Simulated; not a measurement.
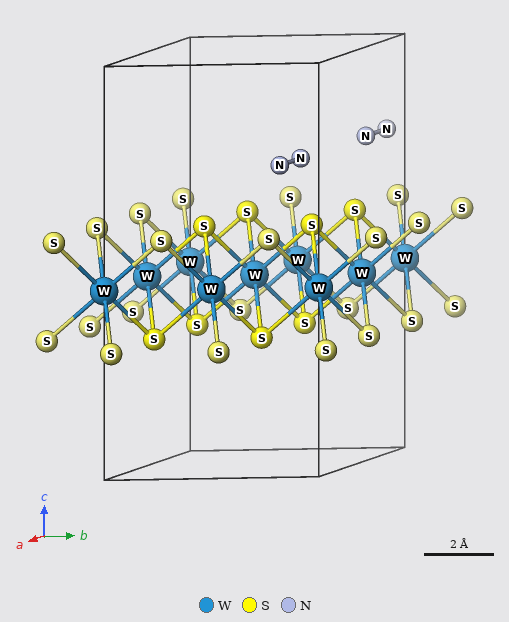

Fig. 1: The structure (ball-and-stick view of the cell of the calculation, with the vacuum cut short, seen slightly off an axis; neighbours outside the cell are drawn fainter). An atom can appear more than once, as a periodic image.

**Single-point calculation of W2S4N**

- system: W2S4N (slab, 14 atoms in the cell)
- method: DFT PBE+D3(BJ), scalar-relativistic, plane waves, PAW, PAW set soft_1, no spin polarisation

Figures and captions count atoms from 1; the log counts them from 0 in places.

**The program's output**
```
Engine: dft, x86_64-unknown-linux-gnu
Pseudopotentials: kind: paw
Pseudopotential: W, paw, valence charge 14, recommended cutoff 420 eV (normal), [file]
Pseudopotential: S, paw, valence charge 6, recommended cutoff 420 eV (normal), [file]
Pseudopotential: N, paw, valence charge 5, recommended cutoff 420 eV (normal), [file]
Functional definition: PBE
  parameter kappa = 0.804
  parameter beta = 0.06672455060314922
  exchange = pbe_x(kappa = kappa, mu = beta*pi^2/3)
  correlation = pbe_c(beta = beta)
Crystal: 14 atoms, lattice volume = 736.868 Å³
Basis set: ecut = 420 eV, 14351 PW (Γ), exchange–correlation on 90×90×288 points (8 copies of the dense FFT grid, shifted against one another)
Bands: 71, of which v1, the nominal top of the filled ones, is band 57 counted from 1 (56 counted from 0)
Symmetry: 2 space group operations
Space group: Cm (ITA 8), of the structure as read, at distance tolerance 9.0e-5 Å
k-points: 13 of 36 (time reversal used)
Non-local potential: W, projectors of the file, l = 0: 3, l = 1: 2, l = 2: 2, l = 3: 1
Non-local potential: S, projectors of the file, l = 0: 2, l = 1: 2, l = 2: 1
Non-local potential: N, projectors of the file, l = 0: 2, l = 1: 2, l = 2: 1
PAW form: soft (Blöchl's): semilocal exchange-correlation on the pseudo side does not see the compensation charge
PAW one-centre angular grid: W, 590 points (default); XC on 64 Gauss nodes
PAW one-centre angular grid: S, 110 points (default); XC on 64 Gauss nodes
PAW one-centre angular grid: N, 110 points (default); XC on 64 Gauss nodes
Initial density: superposition of atomic densities (neutral atoms: chi_scale 0, normalization atom)
Initial wavefunctions: pseudopotential atomic-orbital guess
Functional: x = pbe(κ = 0.804, μ = 0.2195149727645171), c = pbe(β = 0.06672455060314922)
SCF iter   1: F=—  HF=-49534.741634 eV  |F-HF|=—  |Δ(HF+E_count)|=         —  Δρ=2.98e-2  dr2=9.03e0  ethr=3.10e-3  p=0.000 e·Å  D=4.81e-7 V/Å  ΔV_dip=-0.00 eV  dr2_dipole=6.23e-1  V_vac-E_F(+/−)=6.00/6.00 eV  ⟨swp⟩=8.8  Hψ=4724  notcnv=0  defer=1
efield: sawtooth ramp at fractional position 0.7931 (placed from the atoms, in the widest stretch of the axis that holds none; the zero of the levels goes with the place), width 0.0400; the density the first Hamiltonian is built on has a dipole p = 0.000 e·Å; the dipole correction subtracts the counter field D = 4.81e-7 V/Å, which shifts the + side's vacuum level by -0.00 eV against the − side's; the planar-averaged density in the ramp window peaks in size at 9.5e-7 e/Å³
preconditioner: auto → LDOS  [insulator: Δε(μ)=0.114 eV  Ē_g=8.395 eV  σ=0.100 eV  W_gap=0.54  n_scr=84 (ndim 8)  ℏωp=12.4 eV  f_vac=0.637  D(μ)=7.09/eV (n_scr^D=38)  ε∞_Penn≈3.2  β→1.0]
SCF iter   2: F=—  HF=-49533.673720 eV  |F-HF|=—  |Δ(HF+E_count)|=    1.07e0  Δρ=1.79e-2  dr2=2.90e0  ethr=3.10e-3  p=-0.318 e·Å  D=-7.81e-2 V/Å  ΔV_dip=1.65 eV  dr2_dipole=3.57e-3  V_vac-E_F(+/−)=5.89/4.24 eV  ⟨swp⟩=3.9  Hψ=2614  notcnv=0  defer=59
SCF iter   3: F=—  HF=-49532.873373 eV  |F-HF|=—  |Δ(HF+E_count)|=   8.00e-1  Δρ=3.87e-3  dr2=1.47e-1  ethr=2.54e-3  p=-0.168 e·Å  D=-4.13e-2 V/Å  ΔV_dip=0.88 eV  dr2_dipole=7.50e-4  V_vac-E_F(+/−)=5.94/5.06 eV  ⟨swp⟩=3.8  Hψ=2222  notcnv=0  defer=59
SCF iter   4: F=—  HF=-49532.854924 eV  |F-HF|=—  |Δ(HF+E_count)|=   1.84e-2  Δρ=9.26e-4  dr2=1.15e-2  ethr=1.29e-4  p=-0.184 e·Å  D=-4.52e-2 V/Å  ΔV_dip=0.96 eV  dr2_dipole=1.06e-3  V_vac-E_F(+/−)=5.89/4.93 eV  ⟨swp⟩=2.1  Hψ=1649  notcnv=0  defer=61
SCF iter   5: F=—  HF=-49532.857016 eV  |F-HF|=—  |Δ(HF+E_count)|=   2.09e-3  Δρ=3.56e-4  dr2=1.90e-3  ethr=1.01e-5  p=-0.188 e·Å  D=-4.61e-2 V/Å  ΔV_dip=0.98 eV  dr2_dipole=2.50e-4  V_vac-E_F(+/−)=5.89/4.91 eV  ⟨swp⟩=2.1  Hψ=1415  notcnv=0  defer=61
SCF iter   6: F=—  HF=-49532.857481 eV  |F-HF|=—  |Δ(HF+E_count)|=   4.66e-4  Δρ=1.37e-4  dr2=2.53e-4  ethr=1.67e-6  p=-0.189 e·Å  D=-4.64e-2 V/Å  ΔV_dip=0.98 eV  dr2_dipole=2.34e-5  V_vac-E_F(+/−)=5.89/4.91 eV  ⟨swp⟩=2.2  Hψ=1528  notcnv=0  defer=61
SCF iter   7: F=—  HF=-49532.857562 eV  |F-HF|=—  |Δ(HF+E_count)|=   8.06e-5  Δρ=3.50e-5  dr2=1.85e-5  ethr=2.22e-7  p=-0.189 e·Å  D=-4.65e-2 V/Å  ΔV_dip=0.99 eV  dr2_dipole=2.15e-8  V_vac-E_F(+/−)=5.89/4.91 eV  ⟨swp⟩=2.1  Hψ=1261  notcnv=0  defer=61
SCF iter   8: F=—  HF=-49532.857507 eV  |F-HF|=—  |Δ(HF+E_count)|=   5.49e-5  Δρ=8.55e-6  dr2=6.74e-7  ethr=1.62e-8  p=-0.189 e·Å  D=-4.65e-2 V/Å  ΔV_dip=0.98 eV  dr2_dipole=2.28e-9  V_vac-E_F(+/−)=5.89/4.91 eV  ⟨swp⟩=3.5  Hψ=2112  notcnv=0  defer=61
SCF iter   9: F=-49532.857508 eV  HF=-49532.857508 eV  |F-HF|=5.05e-7  |Δ(HF+E_count)|=   6.05e-7  Δρ=2.42e-6  dr2=3.93e-8  ethr=8.77e-11  p=-0.189 e·Å  D=-4.65e-2 V/Å  ΔV_dip=0.98 eV  dr2_dipole=8.04e-10  V_vac-E_F(+/−)=5.89/4.91 eV  ⟨swp⟩=17.8  Hψ=5478  notcnv=0
SCF 1 converged in 9 iterations: F = -49532.857508 eV  dr2 = 3.93e-8
  greatest PAW one-centre occupation: 0.999 electrons in one spin orbital (limit 2), on the W atom at site 3 (counted from 0), in its partial waves of l = 0
```

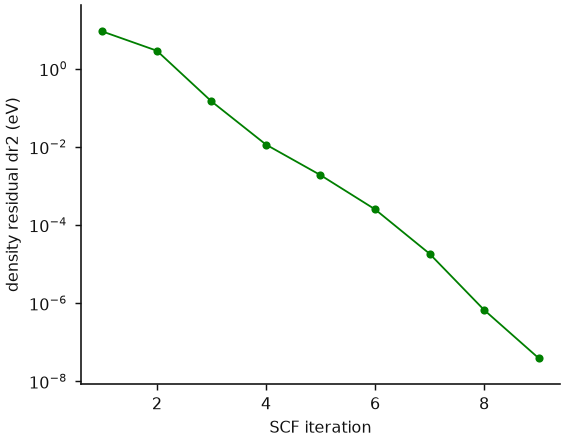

Fig. 2: Convergence of the self-consistent field: density residual dr2 against the SCF iteration. The residual falls at every step.

```
SCF converged after 9 iterations
Free energy (F): -49532.857508 eV
Harris-Foulkes:  -49532.857508 eV  (|F-HF|=5.05e-7)
Internal energy: -49532.832335 eV  (E = F + TS)
E sigma→0 (E₀):  -49532.844921 eV
Entropy (-TS):   -0.025173 eV (-1.798 meV/atom)
Fermi energy:    -0.145421 eV
Dipole field:    D = -0.046504 V/Å  (p = -0.189373 e·Å, saw-weighted, corrected)
Work function:   Φ+ = 5.8950 eV   Φ− = 4.9098 eV
Levels:          The Fermi level and band energies are counted from a zero that moves with the ramp; work functions are not
--- Per-component energies (eV) ---
  E_band       = -2075.541175
  E_kinetic    = 2766.893358
  E_local      = -72935.339316  (includes V_loc(G=0)·N_el)
  E_nonlocal   = 249.455956
  E_hartree    = 35167.969072
  E_xc         = -1893.220002
  E_vxc        = -1727.508416  (∫ρ·V_xc dr)
  E_paw        = -39430.876903  (= ΣΔE_a)
  E_vpaw       = -761.193921  (= ΣTr[D̂ρ^β])
  E_aug_tail   = 0.002080  (compensation charges beyond the density's cutoff)
  E_efield     = 0.004403  (sawtooth field / dipole correction)
  E_vefield    = -3.796682  (∫n·V_field dr)
  E_ewald      = 26546.268613
  E_disp       = -3.989596  (pairwise vdW)
  E_smearing   = -0.025173  (= −TS)
  E_closure    = 0.000000  (closes the sum)
  Σ components = -49532.857508   (vs F -49532.857508, Δ=0.00e0)
--- Forces (eV/Å), atoms counted from 1 ---
  atom   1  W      0.00000000    -0.25994287     0.45586437
  atom   2  W      0.05529402     0.25847942     0.10362975
  atom   3  W      0.00000000    -0.30884220    -0.25325392
  atom   4  W     -0.05529402     0.25847942     0.10362975
  atom   5  S     -0.00000000     0.06388793     0.01794544
  atom   6  S     -0.04832147     0.00538619    -0.55126843
  atom   7  S      0.00000000    -0.07744269    -0.11581397
  atom   8  S      0.04832147     0.00538619    -0.55126843
  atom   9  S      0.11964760     0.05247524     0.03659891
  atom  10  S      0.00000000    -0.04094996    -0.14300827
  atom  11  S     -0.11964760     0.05247524     0.03659891
  atom  12  S      0.00000000    -0.03755555    -0.08374753
  atom  13  N     11.58772369     0.01408775     0.47201441
  atom  14  N    -11.58772369     0.01408775     0.47201441
  max |Σ_I F_I| component: 6.46e-5 eV/Å
--- Band table (eV; the first three rows and the last of 13) ---
  k-point 0: bands = ["-75.0184", "-75.0066", "-74.9917", "-74.9719", "-39.4895", "-39.4795", "-39.4793", "-39.2350", "-39.2148", "-39.2141", "-39.1902", "-39.1418", "-39.1391", "-39.1343", "-39.1333", "-39.1121", "-17.3181", "-15.6468", "-14.1979", "-14.1143", "-13.8637", "-13.8077", "-13.2389", "-13.0345", "-12.9666", "-10.5800", "-7.8806", "-7.8266", "-7.7866", "-7.5249", "-6.0196", "-5.8425", "-5.7501", "-5.6472", "-5.3283", "-5.3257", "-4.7124", "-4.4359", "-4.4253", "-4.4035", "-4.2104", "-4.2012", "-3.7444", "-3.4946", "-3.4917", "-3.3154", "-3.1585", "-2.6081", "-2.5221", "-2.3871", "-2.0921", "-2.0617", "-2.0274", "-1.7229", "-0.8822", "-0.8750", "-0.6421", "-0.5818", "-0.3880", "0.3183", "1.1873", "1.6821", "1.6920", "1.6922", "2.3116", "2.3293", "2.3389", "3.2841", "3.3496", "3.6851", "3.7086"]
  k-point 1: bands = ["-75.0177", "-75.0066", "-74.9922", "-74.9721", "-39.4772", "-39.4659", "-39.4578", "-39.2447", "-39.2235", "-39.2139", "-39.1889", "-39.1610", "-39.1429", "-39.1385", "-39.1348", "-39.1167", "-17.3143", "-15.5302", "-14.1669", "-14.0795", "-13.9230", "-13.7605", "-13.2904", "-13.2589", "-13.0364", "-10.5867", "-7.6795", "-7.5754", "-7.4790", "-7.3607", "-6.1723", "-5.9664", "-5.8493", "-5.4622", "-5.1676", "-5.1547", "-4.8264", "-4.5201", "-4.5160", "-4.3851", "-4.3578", "-4.1342", "-3.7638", "-3.5103", "-3.4309", "-3.2940", "-3.1970", "-3.1614", "-3.0916", "-2.4952", "-2.1154", "-1.9511", "-1.6533", "-1.6029", "-1.4803", "-1.3822", "-0.6052", "-0.0655", "0.0324", "0.3299", "1.0125", "1.4713", "1.5142", "1.6741", "1.8969", "2.2014", "2.2058", "2.9450", "3.2650", "3.3154", "3.3300"]
  k-point 2: bands = ["-75.0163", "-75.0066", "-74.9933", "-74.9724", "-39.4491", "-39.4323", "-39.3970", "-39.2772", "-39.2506", "-39.2220", "-39.2027", "-39.1796", "-39.1557", "-39.1483", "-39.1356", "-39.1207", "-17.3072", "-15.1946", "-14.1906", "-14.0618", "-13.9948", "-13.6693", "-13.6282", "-13.4070", "-13.2110", "-10.5986", "-7.2239", "-7.0322", "-7.0229", "-6.6141", "-6.1343", "-6.0275", "-5.9762", "-5.5821", "-5.2913", "-4.9544", "-4.9002", "-4.6287", "-4.6221", "-4.3404", "-4.2297", "-4.1786", "-4.1442", "-3.9986", "-3.7605", "-3.5657", "-3.5181", "-3.3189", "-3.1705", "-2.9083", "-2.2477", "-2.2388", "-2.0253", "-1.6547", "-0.9937", "-0.9391", "-0.6517", "0.1991", "0.3738", "0.4461", "0.6659", "0.8164", "1.1461", "1.2608", "1.6223", "2.1529", "2.1602", "2.5825", "2.6937", "2.7522", "3.3095"]
  k-point 12: bands = ["-75.0125", "-75.0112", "-74.9920", "-74.9730", "-39.4200", "-39.3984", "-39.3611", "-39.3273", "-39.2743", "-39.2366", "-39.1992", "-39.1778", "-39.1663", "-39.1540", "-39.1396", "-39.1190", "-17.2959", "-14.9248", "-14.4121", "-14.0728", "-13.9480", "-13.7920", "-13.6600", "-13.4661", "-13.1923", "-10.6688", "-6.8711", "-6.7573", "-6.3294", "-6.2511", "-6.1236", "-6.0632", "-5.8465", "-5.6298", "-5.4794", "-5.3896", "-5.2253", "-4.8574", "-4.6423", "-4.4973", "-4.4046", "-4.2359", "-4.0746", "-4.0259", "-3.7828", "-3.6975", "-3.3880", "-3.3087", "-3.0909", "-3.0360", "-2.8009", "-2.4974", "-1.9877", "-1.3387", "-1.0339", "-0.6738", "-0.1999", "0.0932", "0.2465", "0.3144", "0.5103", "0.6750", "0.9493", "1.2738", "1.5508", "1.7029", "2.0392", "2.4640", "2.7421", "2.8435", "3.0043"]
```

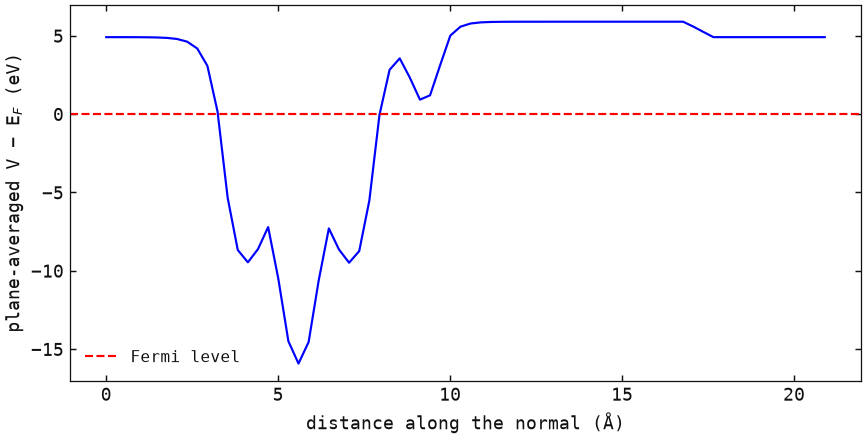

Fig. 3: Plane average of the electrostatic potential energy of an electron across the cell, from the Fermi level. The vacuum level lies 5.90 eV above the Fermi level on the upper side and 4.91 eV on the lower.

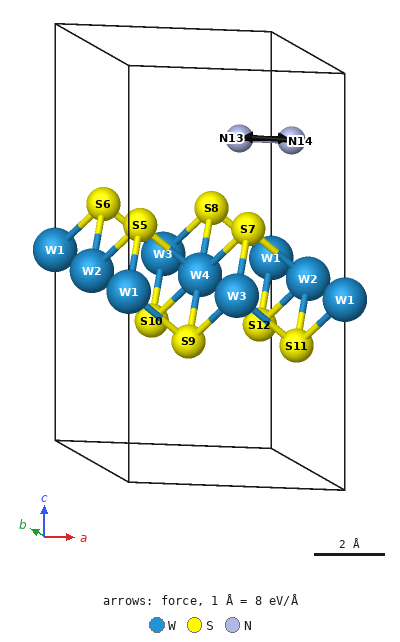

Fig. 4: Forces on the atoms as black arrows (ball-and-stick view of the cell of the calculation, with the vacuum cut short, seen slightly off an axis; atoms are numbered from 1 in the order of the input); the smallest are left out. The largest act on N13, N14 (11.60 eV/Å). The geometry is not a stationary point of this energy.

This output came from the following input.

**Input file**
```yaml
crystal:
  lattice:
    - [6.3373524316, 1.0e-10, 0.0]
    - [-3.1686762158, 5.4883081985, 0.0]
    - [0.0, 0.0, 21.1857338717]
  atoms:
    - { symbol: W, position: [0.0, 0.0, 0.2639921265] }
    - { symbol: W, position: [0.0, 0.5, 0.2639921265] }
    - { symbol: W, position: [0.5, 0.0, 0.2639921265] }
    - { symbol: W, position: [0.5, 0.5, 0.2639921265] }
    - { symbol: S, position: [0.1666666667, 0.3333333333, 0.3391779541] }
    - { symbol: S, position: [0.1666666667, 0.8333333333, 0.3391779541] }
    - { symbol: S, position: [0.6666666667, 0.3333333333, 0.3391779541] }
    - { symbol: S, position: [0.6666666667, 0.8333333333, 0.3391779541] }
    - { symbol: S, position: [0.3333333333, 0.1666666667, 0.1888062988] }
    - { symbol: S, position: [0.3333333333, 0.6666666667, 0.1888062988] }
    - { symbol: S, position: [0.8333333333, 0.1666666667, 0.1888062988] }
    - { symbol: S, position: [0.8333333333, 0.6666666667, 0.1888062988] }
    - { symbol: "N", position: [0.7958748994, 0.8333333333, 0.4373572295] }
    - { symbol: "N", position: [1.0374584339, 0.8333333333, 0.4373572295] }
basis:
  ecutwfc: 420
kpoints:
  mp_grid: { grid: [6, 6, 1] }
hamiltonian:
  xc: pbe
  pseudopotentials: { kind: paw, paw: { folder: soft_1 } }
  dispersion: d3bj
scf:
  occupations: { method: gaussian, width: 0.1 }
output:
  forces: true
  eigenvalues: true
efield:
  axis: 3
  dipole_correction: true
  ramp_width: 0.04
```

Launch command:
```bash
dft run input.yaml --threads 2 --pin off --max-ram 6144MiB --backend cpu --events-out ev --progress --plain --runs-dir out
```

**Key numbers**

| quantity | value |
| --- | --- |
| outcome | converged |
| electrons treated | 114 |
| free energy | −49532.8575 eV |
| work function, top face | 5.90 eV |
| work function, bottom face | 4.91 eV |
| Fermi energy | −0.145 eV |
| gap on the k-point mesh | none (metallic) |
| work function (upper face) | 5.90 eV |
| largest force (length of the vector) | 11.597 eV/Å |
| hardware | 2 threads of Intel Xeon (Granite Rapids), 32 GiB of memory available, shared host |
| wall time | 15 s (CPU time 30 s) |
| peak memory | 1.3 GiB |

**Notes**

Spin–orbit coupling is left out, which matters for W.
